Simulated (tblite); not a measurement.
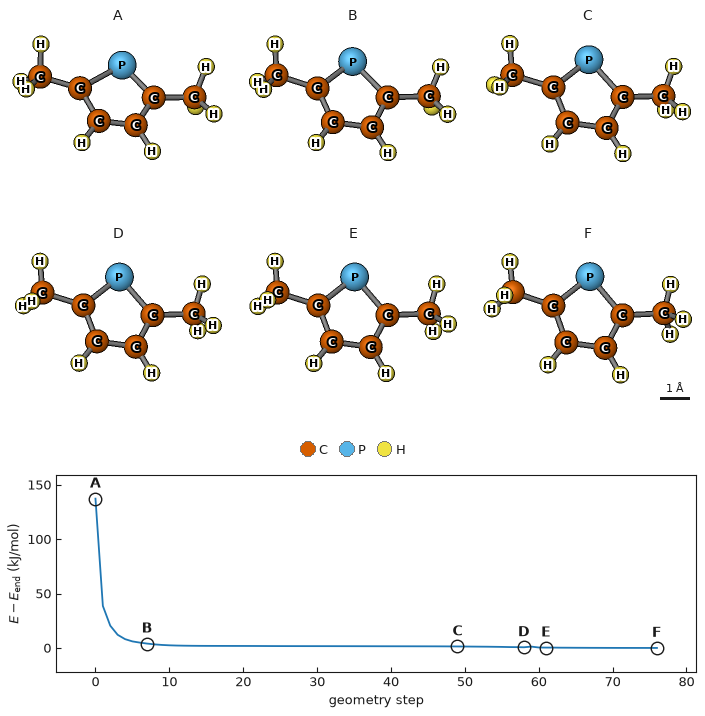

Frames of a relaxation of C$_{6}$H$_{8}$P (charge −1), marked on the history of the run. A ball-and-stick model, seen at a tilt.

These are results of tblite, GFN2-xTB geometry optimisation, gas phase, not measurements. 

What happens along the run?

Over 76 geometry steps the energy falls by 137.3 kJ/mol. The atom that moves furthest after the best rigid fit is an H atom (0.54 Å). Largest moves by element: H 0.54 Å, P 0.34 Å, C 0.21 Å. Near-neighbour distances that change, for instance: C–P 1.601 → 1.758 Å, C–P 1.892 → 1.758 Å, C–C 1.327 → 1.398 Å, C–H 1.139 → 1.090 Å. Bond angles that change, for instance: C–C–P 97.7° → 111.9°, C–C–P 133.2° → 123.8°, C–P–C 98.0° → 89.9°. Groups turn about C–C by about 35°, C–C by about 35°. From step 0 to 7: the P atom moves most (0.20 Å), energy −133.3 kJ/mol. From step 7 to 49: the P atom moves most (0.16 Å), energy −2.64 kJ/mol. From step 49 to 58: H atoms move most (0.18 Å), energy −0.73 kJ/mol. From step 58 to 61: H atoms move most (0.06 Å), energy −0.29 kJ/mol. From step 61 to 76: H atoms move most (0.19 Å), energy −0.33 kJ/mol.

Run time: the GFN2-xTB geometry optimisation behind this (15 atoms in its input) took 0.4 s of wall time on one thread of Intel Xeon Platinum 8488C, with a peak memory of 0.18 GiB. The host was shared with other jobs.
